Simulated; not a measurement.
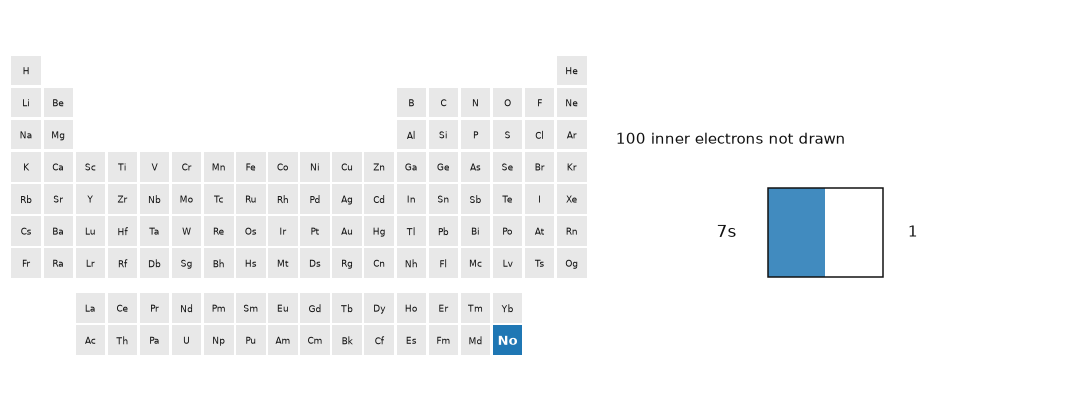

*Left, the place of nobelium in the periodic table; right, the outer shells as the input fills them: a box for each of the 2l + 1 orbitals, shaded by the share of the shell that is filled, with the electron count at the right.*

## Atomic calculation for No⁺

- system: No⁺ (Z = 102, 101 electrons) in the configuration [Rn] 5f14 7s1.
- method: Dirac Kohn-Sham, LDA (Slater exchange, Perdew-Wang correlation), spin-unpolarised, spherical densities, finite nucleus (the in-house radial solver)

**What the run reported**

```
                       quantity                                                                 value
                        outcome                                                             converged
                   total energy                                                   −36741.7559 hartree
                 kinetic energy                                                    47966.7173 hartree
        electron–nucleus energy                                                   −97632.3074 hartree
                 Hartree energy                                                    13489.1179 hartree
    exchange–correlation energy                                                   −565.283830 hartree
radius at density 0.001 e/bohr³                                                             4.29 bohr
                 SCF iterations                                                                    16
                       hardware  1 thread of Arm Neoverse N1, 69 GiB of memory available, shared host
```

**What is odd here**

A numerical setting was moved from its usual value: mesh step h = 0.005. The program ran to the end, and its total energy equals that of the same run with the usual input (−36741.75594 hartree) within 10⁻⁵ hartree, so the oddity leaves no trace in it.

**Input file**
```
Z 102
configuration [Rn] 5f14 7s1
relativity Dirac
functional lda,pw
spin unpolarised
j_filling average
nucleus finite rms 5.8989 fm
c 137.035999084
mesh_step 0.005
max_iterations 86
```

Energies in input and log are in hartree, lengths in bohr (the nuclear radius in fm).

Launched within a batch (the task file carries these settings):
```bash
python <driver script> task.json out
```

**Output**
```
1s1/2   1   2.0000       -5489.19412517
2s1/2   1   2.0000       -1068.06794271
2p1/2   1   2.0000       -1035.82797476
2p3/2   1   4.0000        -797.72062768
3s1/2   1   2.0000        -278.19804414
3p1/2   1   2.0000        -262.95377500
3p3/2   1   4.0000        -206.63625122
3d3/2   1   4.0000        -182.55668778
3d5/2   1   6.0000        -171.90082296
4s1/2   1   2.0000         -74.96388949
4p1/2   1   2.0000         -67.78299650
4p3/2   1   4.0000         -52.35048637
4d3/2   1   4.0000         -41.00120324
4d5/2   1   6.0000         -38.29373149
4f5/2   1   6.0000         -23.32180018
4f7/2   1   8.0000         -22.56056006
5s1/2   1   2.0000         -17.51059840
5p1/2   1   2.0000         -14.48960776
5p3/2   1   4.0000         -10.39927596
5d3/2   1   4.0000          -5.97861593
5d5/2   1   6.0000          -5.37901587
5f5/2   1   6.0000          -0.52243944
5f7/2   1   8.0000          -0.43636356
6s1/2   1   2.0000          -2.59641778
6p1/2   1   2.0000          -1.69229912
6p3/2   1   4.0000          -1.08255188
7s1/2   1   1.0000          -0.37132037
Etot -36741.75594111599
Ekin 47966.717337346665
Encl -97632.30736777025
Eh 13489.11791887357
Exc -565.2838295659783
err 3.909169337147526e-10
it 16
```

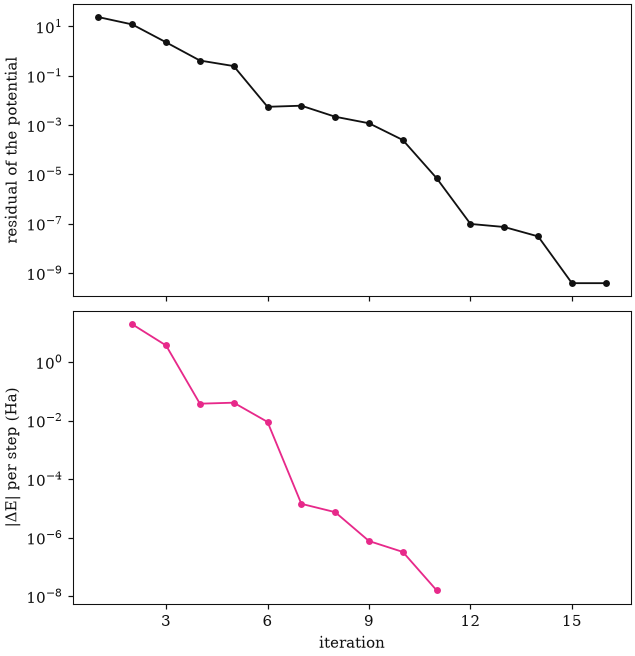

*Convergence: residual of the potential and change of the energy from step to step (the smallest changes aren't drawn) against the iteration.*

The residual falls almost steadily, with no more than small rises or pauses. It goes from 24 to 3.9×10⁻¹⁰ in 16 steps.

Of two timed runs behind this, the shorter took 0.27 s of wall time and the longer 0.42 s, on one thread of Arm Neoverse N1. The machines were shared, so the times are rough.
